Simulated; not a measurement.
**Molecular dynamics, with input and output: C$_{13}$H$_{11}$IO$_{3}$S (part 3 of 4)**

The same run, continued: C$_{13}$H$_{11}$IO$_{3}$S (dibenziodolium mesylate), SMILES CS(=O)(=O)[O-].c1ccc2c(c1)[I+]c1ccccc1-2; RKS revPBE-d4/def2-SVP. The geometry comes from this level: PBE-D4/def2-SVP.

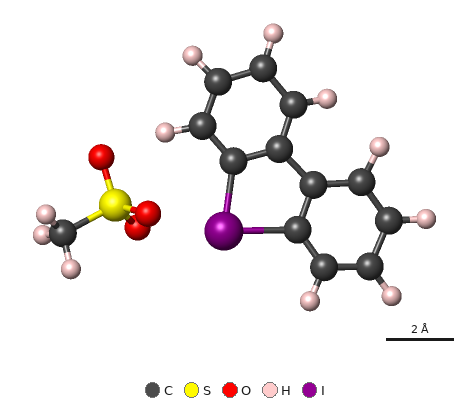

The geometry at step 14 of the log (ball-and-stick view, seen on its broad side).

**Trajectory as extended XYZ, continued**
```
29
Properties=species:S:1:pos:R:3:forces:R:3 step=10 time_fs=10.0 energy=-38712.54639 temperature=367.0
C    -5.2196    0.7991   -1.4281    0.4536   0.5097  -0.0830
S    -3.3948    0.6325   -1.5751   -0.7073  -0.3406   2.3004
O    -3.0030    1.7621   -2.3998    0.7756   1.5733  -1.3640
O    -2.8836    0.7773   -0.0896   -0.1946   0.7561   0.4253
O    -3.0309   -0.7311   -1.9552   -0.0771  -1.4865  -1.2214
H    -5.5744    0.5465   -2.4420   -0.2576  -0.1256   0.0459
H    -5.5568    0.1129   -0.6505   -0.2657  -0.4584   0.1550
H    -5.5230    1.8474   -1.1648    0.4333  -0.4484  -0.1466
C     0.9748    2.6648   -1.3400    0.1293  -0.2424  -0.7022
C     2.3439    2.3885   -1.0746   -1.1084  -0.6819  -0.1001
C     2.5814    1.2072   -0.3481   -0.1083   0.1636  -0.6878
C     1.5115    0.4122    0.1271    1.2877  -0.5750   0.5331
C     0.1773    0.7087   -0.1793    0.5453   0.6337   0.1966
C    -0.0886    1.8390   -0.9481    0.0437  -0.2652  -0.0834
I    -1.1862   -0.6517    0.6947   -0.0147  -0.1897  -0.1624
C     0.7072   -1.5653    1.3190    0.0585  -0.1888   1.0298
C     0.7909   -2.6985    2.1820   -0.6125   0.2673  -1.4601
C     2.0349   -3.2929    2.4564   -0.2451   0.9058  -0.9034
C     3.1900   -2.6185    2.0266   -0.0877   2.0833  -0.6824
C     3.1042   -1.3209    1.2858   -1.1412  -2.3112   1.6677
C     1.8440   -0.7947    0.8998   -1.1088  -1.6387   0.6198
H     0.6411    3.3568   -2.1227    0.4613   0.6706   0.1337
H     3.1054    2.9667   -1.6138    0.2555   0.0065   0.3036
H     3.5463    0.6893   -0.2993    0.4146   0.5839   0.1758
H    -1.0263    2.0377   -1.4483   -0.8941   0.0308   0.2171
H    -0.1087   -3.2672    2.4712   -0.1452   0.2696   0.0292
H     2.0224   -4.2999    2.8806    0.3820  -0.0670   0.4554
H     4.1310   -3.0525    2.3942    0.3928   0.3355  -0.4569
H     3.9400   -0.6696    1.1597    1.3349   0.2298  -0.2350
29
Properties=species:S:1:pos:R:3:forces:R:3 step=11 time_fs=11.0 energy=-38712.63313 temperature=391.3
C    -5.2227    0.8083   -1.4395    0.3963  -0.8765   0.0861
S    -3.3972    0.6333   -1.5737   -0.4843  -0.2541   1.8396
O    -3.0024    1.7683   -2.4052    0.6347   1.1701  -1.0378
O    -2.8858    0.7744   -0.0907   -0.2287   0.8267   0.4810
O    -3.0260   -0.7335   -1.9524   -0.1682  -1.2458  -1.1799
H    -5.5836    0.5271   -2.4479   -0.1541  -0.0365   0.1143
H    -5.5763    0.1095   -0.6508   -0.0192   0.0439  -0.2661
H    -5.5115    1.8371   -1.2013    0.1697   0.3537   0.0805
C     0.9782    2.6646   -1.3370    0.3106  -0.1014  -0.7879
C     2.3469    2.3940   -1.0737   -1.0075  -1.0118   0.0794
C     2.5797    1.2028   -0.3486   -0.2857   0.7227  -0.9092
C     1.5102    0.4171    0.1251    1.0963  -0.8886   0.6649
C     0.1703    0.7074   -0.1808    0.7636   0.7505   0.1600
C    -0.0861    1.8401   -0.9537   -0.7918  -0.3086  -0.3221
I    -1.1878   -0.6531    0.6974    0.0428  -0.2065  -0.1598
C     0.7123   -1.5696    1.3238    0.0102   0.3656   0.6534
C     0.7950   -2.6876    2.1838   -0.6195  -0.4412  -1.0225
C     2.0291   -3.3010    2.4563    0.6802   1.1377  -1.0527
C     3.2009   -2.6127    2.0152   -0.5077   1.2914  -0.2021
C     3.1051   -1.3272    1.2884    0.1829  -1.0202   1.2571
C     1.8424   -0.7945    0.8970   -0.9402  -1.6358   0.6764
H     0.6721    3.3623   -2.1211    0.2858   0.7078   0.0713
H     3.1243    2.9591   -1.6099    0.1132   0.0120   0.3270
H     3.5415    0.7010   -0.3141    0.7047   0.3264   0.2583
H    -1.0477    2.0285   -1.4636   -0.1525  -0.0255   0.5249
H    -0.1017   -3.2567    2.4847   -0.1769   0.3169  -0.0010
H     2.0519   -4.3158    2.8851    0.1923   0.2497   0.3052
H     4.1540   -3.0547    2.3771    0.0321   0.4858  -0.5441
H     3.9871   -0.6552    1.1690   -0.0790  -0.7084  -0.0942
29
Properties=species:S:1:pos:R:3:forces:R:3 step=12 time_fs=12.0 energy=-38712.56716 temperature=374.7
C    -5.2254    0.8168   -1.4510    0.3583  -2.1810   0.1691
S    -3.3997    0.6340   -1.5718   -0.2322  -0.1811   1.3205
O    -3.0014    1.7753   -2.4111    0.4775   0.7309  -0.6772
O    -2.8882    0.7721   -0.0916   -0.2632   0.8906   0.5337
O    -3.0212   -0.7365   -1.9504   -0.2692  -0.9593  -1.1150
H    -5.5941    0.5075   -2.4527   -0.0399   0.0648   0.1817
H    -5.5961    0.1066   -0.6537    0.1920   0.4624  -0.5720
H    -5.4984    1.8301   -1.2370   -0.0934   1.1571   0.2827
C     0.9819    2.6644   -1.3346    0.4189   0.1122  -0.9404
C     2.3492    2.3987   -1.0727   -0.8649  -1.2868   0.2264
C     2.5777    1.1991   -0.3498   -0.2915   1.1378  -1.0634
C     1.5099    0.4212    0.1236    0.8833  -1.1907   0.7763
C     0.1638    0.7067   -0.1821    0.9906   0.8477   0.1250
C    -0.0843    1.8409   -0.9595   -1.4728  -0.3625  -0.4931
I    -1.1894   -0.6545    0.7000    0.1052  -0.2172  -0.1571
C     0.7175   -1.5737    1.3292   -0.0668   0.9358   0.2412
C     0.7985   -2.6770    2.1849   -0.5925  -1.1658  -0.5432
C     2.0239   -3.3080    2.4553    1.4736   1.2753  -1.1344
C     3.2113   -2.6060    2.0036   -0.8587   0.5303   0.2310
C     3.1060   -1.3342    1.2921    1.0841   0.0209   0.8627
C     1.8401   -0.7955    0.8948   -0.7134  -1.5843   0.7204
H     0.7060    3.3745   -2.1188    0.1229   0.6527   0.0877
H     3.1442    2.9516   -1.6029   -0.0507   0.0126   0.3532
H     3.5433    0.7158   -0.3264    0.8267   0.1424   0.3265
H    -1.0706    2.0190   -1.4739    0.4689  -0.0377   0.7508
H    -0.0963   -3.2432    2.4983   -0.2068   0.3431  -0.0250
H     2.0832   -4.3294    2.8926   -0.0114   0.5742   0.1428
H     4.1774   -3.0522    2.3547   -0.2652   0.5842  -0.5796
H     4.0335   -0.6475    1.1774   -1.1094  -1.3086  -0.0312
29
Properties=species:S:1:pos:R:3:forces:R:3 step=13 time_fs=13.0 energy=-38712.46150 temperature=346.5
C    -5.2278    0.8235   -1.4622    0.2841  -2.8756   0.2158
S    -3.4023    0.6347   -1.5695    0.0373  -0.1199   0.7673
O    -3.0002    1.7827   -2.4175    0.3137   0.2791  -0.3024
O    -2.8907    0.7703   -0.0922   -0.2956   0.9456   0.5839
O    -3.0166   -0.7402   -1.9490   -0.3740  -0.6480  -1.0314
H    -5.6051    0.4884   -2.4558    0.0652   0.1629   0.2069
H    -5.6140    0.1081   -0.6621    0.3227   0.7120  -0.6809
H    -5.4861    1.8342   -1.2701   -0.2390   1.5321   0.3693
C     0.9859    2.6642   -1.3330    0.4362   0.3795  -1.1461
C     2.3508    2.4023   -1.0715   -0.7107  -1.5026   0.3428
C     2.5755    1.1962   -0.3518   -0.0514   1.3430  -1.1375
C     1.5102    0.4244    0.1228    0.6681  -1.4590   0.8575
C     0.1582    0.7068   -0.1833    1.2103   0.9201   0.0920
C    -0.0837    1.8414   -0.9657   -1.8475  -0.4262  -0.5382
I    -1.1910   -0.6559    0.7027    0.1709  -0.2197  -0.1564
C     0.7226   -1.5769    1.3347   -0.1721   1.4740  -0.1705
C     0.8016   -2.6673    2.1854   -0.5237  -1.8477  -0.0644
C     2.0198   -3.3141    2.4535    2.1019   1.4076  -1.1852
C     3.2211   -2.5988    1.9922   -1.1939  -0.1558   0.5887
C     3.1078   -1.3413    1.2964    1.4883   0.7724   0.4832
C     1.8372   -0.7978    0.8932   -0.4366  -1.4861   0.7505
H     0.7410    3.3929   -2.1157   -0.0234   0.5050   0.1815
H     3.1636    2.9443   -1.5924   -0.2054   0.0237   0.3661
H     3.5531    0.7321   -0.3357    0.6948   0.0752   0.3784
H    -1.0890    2.0092   -1.4770    0.8408   0.0040   0.8343
H    -0.0930   -3.2265    2.5115   -0.2366   0.3398  -0.0377
H     2.1143   -4.3375    2.9014   -0.2095   0.8073   0.0102
H     4.1982   -3.0440    2.3268   -0.4346   0.5985  -0.5442
H     4.0692   -0.6524    1.1855   -1.6801  -1.5411  -0.0336
29
Properties=species:S:1:pos:R:3:forces:R:3 step=14 time_fs=14.0 energy=-38712.42373 temperature=335.7
C    -5.2300    0.8280   -1.4733    0.1496  -2.6449   0.2629
S    -3.4048    0.6353   -1.5669    0.3122  -0.0675   0.2037
O    -2.9987    1.7903   -2.4241    0.1512  -0.1651   0.0684
O    -2.8934    0.7691   -0.0924   -0.3239   0.9896   0.6317
O    -3.0122   -0.7442   -1.9483   -0.4773  -0.3305  -0.9338
H    -5.6155    0.4709   -2.4568    0.1457   0.2418   0.1622
H    -5.6288    0.1164   -0.6770    0.3540   0.7639  -0.5754
H    -5.4762    1.8529   -1.2996   -0.2103   1.2052   0.3128
C     0.9903    2.6644   -1.3323    0.3645   0.6524  -1.3567
C     2.3518    2.4047   -1.0700   -0.5754  -1.6580   0.4310
C     2.5733    1.1944   -0.3547    0.3832   1.3446  -1.1248
C     1.5110    0.4265    0.1227    0.4725  -1.6695   0.8977
C     0.1536    0.7075   -0.1845    1.4100   0.9601   0.0635
C    -0.0846    1.8416   -0.9724   -1.8654  -0.4819  -0.4530
I    -1.1926   -0.6573    0.7053    0.2384  -0.2123  -0.1599
C     0.7275   -1.5790    1.3402   -0.3051   1.9219  -0.5360
C     0.8043   -2.6591    2.1860   -0.4164  -2.4254   0.3658
C     2.0175   -3.3191    2.4506    2.5456   1.5920  -1.2319
C     3.2299   -2.5918    1.9813   -1.5475  -0.7431   0.8625
C     3.1109   -1.3477    1.3012    1.4709   1.2838   0.1154
C     1.8339   -0.8013    0.8922   -0.1222  -1.3382   0.7627
H     0.7757    3.4162   -2.1109   -0.1594   0.2977   0.3144
H     3.1811    2.9371   -1.5785   -0.3223   0.0570   0.3528
H     3.5696    0.7490   -0.3413    0.3443   0.1020   0.4141
H    -1.0994    1.9994   -1.4722    0.9287   0.0904   0.7704
H    -0.0919   -3.2065    2.5245   -0.2630   0.3042  -0.0365
H     2.1435   -4.3378    2.9103   -0.3781   0.8884  -0.0642
H     4.2149   -3.0302    2.2937   -0.4500   0.5174  -0.4378
H     4.0889   -0.6720    1.1933   -1.8544  -1.4761  -0.0822
29
Properties=species:S:1:pos:R:3:forces:R:3 step=15 time_fs=15.0 energy=-38712.45681 temperature=343.8
C    -5.2321    0.8303   -1.4842    0.0374  -1.6748   0.2542
S    -3.4073    0.6359   -1.5643    0.5788  -0.0223  -0.3453
O    -2.9972    1.7977   -2.4306   -0.0033  -0.5839   0.4193
O    -2.8963    0.7685   -0.0922   -0.3471   1.0211   0.6749
O    -3.0081   -0.7485   -1.9481   -0.5751  -0.0208  -0.8273
H    -5.6244    0.4558   -2.4564    0.1947   0.2909   0.0454
H    -5.6402    0.1320   -0.6974    0.2796   0.6206  -0.2665
H    -5.4682    1.8832   -1.3261   -0.0733   0.3663   0.1806
C     0.9949    2.6651   -1.3328    0.2170   0.8710  -1.5126
C     2.3524    2.4058   -1.0682   -0.4822  -1.7498   0.4895
C     2.5714    1.1937   -0.3586    0.8619   1.1947  -1.0197
C     1.5123    0.4272    0.1233    0.3176  -1.8004   0.8866
C     0.1500    0.7090   -0.1856    1.5802   0.9610   0.0427
C    -0.0869    1.8414   -0.9794   -1.5174  -0.5149  -0.2498
I    -1.1941   -0.6588    0.7079    0.3067  -0.1934  -0.1690
C     0.7322   -1.5796    1.3451   -0.4647   2.2182  -0.8065
C     0.8066   -2.6529    2.1868   -0.2847  -2.8401   0.6992
C     2.0172   -3.3227    2.4468    2.7985   1.8484  -1.2883
C     3.2375   -2.5853    1.9711   -1.9284  -1.2185   1.0548
C     3.1151   -1.3532    1.3060    1.0596   1.5522  -0.2241
C     1.8305   -0.8059    0.8918    0.2179  -1.1355   0.7518
H     0.8090    3.4423   -2.1030   -0.2910   0.0825   0.4327
H     3.1954    2.9305   -1.5611   -0.3826   0.1170   0.3079
H     3.5893    0.7669   -0.3429   -0.0915   0.1591   0.4323
H    -1.1009    1.9905   -1.4599    0.7295   0.2096   0.5729
H    -0.0933   -3.1836    2.5371   -0.2774   0.2394  -0.0226
H     2.1690   -4.3296    2.9186   -0.4966   0.7978  -0.0666
H     4.2272   -3.0114    2.2564   -0.3183   0.3484  -0.2747
H     4.0908   -0.7058    1.2004   -1.6456  -1.1438  -0.1718
29
Properties=species:S:1:pos:R:3:forces:R:3 step=16 time_fs=16.0 energy=-38712.48806 temperature=351.4
C    -5.2342    0.8313   -1.4949    0.0493  -0.4430   0.1195
S    -3.4096    0.6365   -1.5618    0.8244   0.0123  -0.8535
O    -2.9956    1.8049   -2.4369   -0.1436  -0.9616   0.7371
O    -2.8994    0.7685   -0.0916   -0.3653   1.0395   0.7091
O    -3.0043   -0.7528   -1.9484   -0.6650   0.2720  -0.7167
H    -5.6315    0.4434   -2.4555    0.2150   0.3080  -0.1190
H    -5.6490    0.1536   -0.7203    0.1084   0.3177   0.2030
H    -5.4610    1.9170   -1.3509    0.0637  -0.5440   0.0580
C     0.9997    2.6665   -1.3344    0.0117   0.9858  -1.5678
C     2.3526    2.4055   -1.0660   -0.4419  -1.7699   0.5109
C     2.5702    1.1940   -0.3633    1.2282   0.9448  -0.8201
C     1.5138    0.4264    0.1246    0.2194  -1.8353   0.8163
C     0.1478    0.7113   -0.1867    1.7153   0.9193   0.0318
C    -0.0905    1.8407   -0.9866   -0.8315  -0.5179   0.0479
I    -1.1957   -0.6602    0.7105    0.3750  -0.1621  -0.1843
C     0.7365   -1.5784    1.3495   -0.6496   2.3117  -0.9402
C     0.8087   -2.6490    2.1882   -0.1512  -3.0460   0.8972
C     2.0191   -3.3249    2.4420    2.8666   2.1613  -1.3536
C     3.2435   -2.5798    1.9617   -2.3050  -1.5792   1.1764
C     3.1201   -1.3573    1.3106    0.1940   1.5116  -0.5013
C     1.8274   -0.8113    0.8920    0.5731  -0.8737   0.7125
H     0.8394    3.4692   -2.0910   -0.4182  -0.0908   0.4923
H     3.2062    2.9251   -1.5409   -0.3819   0.1998   0.2350
H     3.6082    0.7864   -0.3404   -0.4680   0.1895   0.4321
H    -1.0954    1.9836   -1.4422    0.2637   0.3491   0.2686
H    -0.0974   -3.1584    2.5494   -0.2670   0.1531  -0.0003
H     2.1898   -4.3139    2.9262   -0.5528   0.5510   0.0028
H     4.2365   -2.9893    2.2165   -0.0856   0.1188  -0.0822
H     4.0769   -0.7505    1.2057   -0.9810  -0.5217  -0.3115
29
Properties=species:S:1:pos:R:3:forces:R:3 step=17 time_fs=17.0 energy=-38712.44751 temperature=339.7
C    -5.2362    0.8319   -1.5055    0.1905   0.6338  -0.1167
S    -3.4117    0.6371   -1.5595    1.0396   0.0279  -1.2959
O    -2.9942    1.8114   -2.4427   -0.2642  -1.2845   1.0114
O    -2.9028    0.7691   -0.0906   -0.3798   1.0446   0.7284
O    -3.0010   -0.7568   -1.9491   -0.7451   0.5427  -0.6068
H    -5.6366    0.4339   -2.4557    0.2165   0.2981  -0.2875
H    -5.6567    0.1782   -0.7413   -0.1131  -0.0500   0.7226
H    -5.4531    1.9456   -1.3751    0.1417  -1.2099  -0.0156
C     1.0046    2.6687   -1.3373   -0.2289   0.9697  -1.5018
C     2.3524    2.4038   -1.0634   -0.4502  -1.7052   0.4824
C     2.5699    1.1950   -0.3686    1.3842   0.6271  -0.5327
C     1.5154    0.4242    0.1265    0.1849  -1.7675   0.6839
C     0.1469    0.7143   -0.1877    1.8125   0.8344   0.0317
C    -0.0947    1.8397   -0.9937    0.0760  -0.4831   0.3847
I    -1.1972   -0.6617    0.7131    0.4426  -0.1182  -0.2056
C     0.7403   -1.5753    1.3531   -0.8576   2.1752  -0.9137
C     0.8107   -2.6475    2.1903   -0.0417  -3.0194   0.9402
C     2.0234   -3.3253    2.4360    2.7679   2.4744  -1.4071
C     3.2476   -2.5756    1.9533   -2.5910  -1.8366   1.2461
C     3.1253   -1.3603    1.3149   -1.1755   1.1185  -0.6797
C     1.8246   -0.8175    0.8927    0.9304  -0.5539   0.6415
H     0.8659    3.4953   -2.0742   -0.5350  -0.1878   0.4713
H     3.2132    2.9215   -1.5184   -0.3313   0.2935   0.1461
H     3.6225    0.8076   -0.3338   -0.6890   0.1654   0.4158
H    -1.0874    1.9800   -1.4219   -0.3728   0.4898  -0.0830
H    -0.1041   -3.1317    2.5618   -0.2192   0.0547   0.0237
H     2.2053   -4.2928    2.9339   -0.5476   0.2031   0.1254
H     4.2450   -2.9660    2.1757    0.1548  -0.1235   0.1036
H     4.0537   -0.8002    1.2081    0.2003   0.3866  -0.5127
29
Properties=species:S:1:pos:R:3:forces:R:3 step=18 time_fs=18.0 energy=-38712.34418 temperature=312.5
C    -5.2381    0.8330   -1.5162    0.3561   1.2728  -0.3136
S    -3.4134    0.6378   -1.5577    1.2189   0.0155  -1.6519
O    -2.9929    1.8172   -2.4479   -0.3604  -1.5432   1.2353
O    -2.9063    0.7703   -0.0891   -0.3927   1.0374   0.7266
O    -2.9981   -0.7606   -1.9502   -0.8132   0.7880  -0.5019
H    -5.6395    0.4273   -2.4587    0.2130   0.2712  -0.4095
H    -5.6655    0.2023   -0.7554   -0.2865  -0.3248   1.0986
H    -5.4439    1.9626   -1.3995    0.1528  -1.5158  -0.0397
C     1.0092    2.6716   -1.3413   -0.4791   0.8211  -1.3193
C     2.3518    2.4007   -1.0604   -0.4875  -1.5392   0.3892
C     2.5708    1.1966   -0.3744    1.2983   0.2615  -0.1747
C     1.5172    0.4205    0.1290    0.2107  -1.6017   0.4932
C     0.1475    0.7180   -0.1887    1.8710   0.7075   0.0428
C    -0.0989    1.8383   -1.0006    0.9418  -0.3903   0.6541
I    -1.1986   -0.6632    0.7156    0.5084  -0.0626  -0.2317
C     0.7434   -1.5704    1.3559   -1.0833   1.8155  -0.7303
C     0.8126   -2.6484    2.1931    0.0212  -2.7637   0.8326
C     2.0298   -3.3238    2.4290    2.5317   2.6864  -1.4011
C     3.2497   -2.5729    1.9459   -2.6613  -2.0130   1.2823
C     3.1296   -1.3623    1.3186   -2.7659   0.5493  -0.7634
C     1.8227   -0.8241    0.8940    1.2663  -0.1856   0.5390
H     0.8872    3.5195   -2.0530   -0.6328  -0.1950   0.3710
H     3.2171    2.9207   -1.4944   -0.2566   0.3795   0.0588
H     3.6303    0.8305   -0.3231   -0.7127   0.0837   0.3896
H    -1.0829    1.9811   -1.4024   -0.9459   0.5972  -0.3726
H    -0.1128   -3.1045    2.5744   -0.1265  -0.0480   0.0427
H     2.2156   -4.2698    2.9428   -0.4978  -0.1473   0.2558
H     4.2550   -2.9439    2.1360    0.2808  -0.3239   0.2506
H     4.0324   -0.8462    1.2056    1.6311   1.3676  -0.7525
```

Time and hardware: the run behind this (29 atoms in its input) needed 2.3 min (wall time) on one NVIDIA H100 GPU, with 2 threads of AMD EPYC 7R13. The command was `dft run in.yaml --threads 2 --pin off --events-out ev --progress --plain --max-ram 20480MiB --backend cuda --devices 0, --max-vram 18GiB`. The host and GPU were shared with other jobs. The program was a development build.
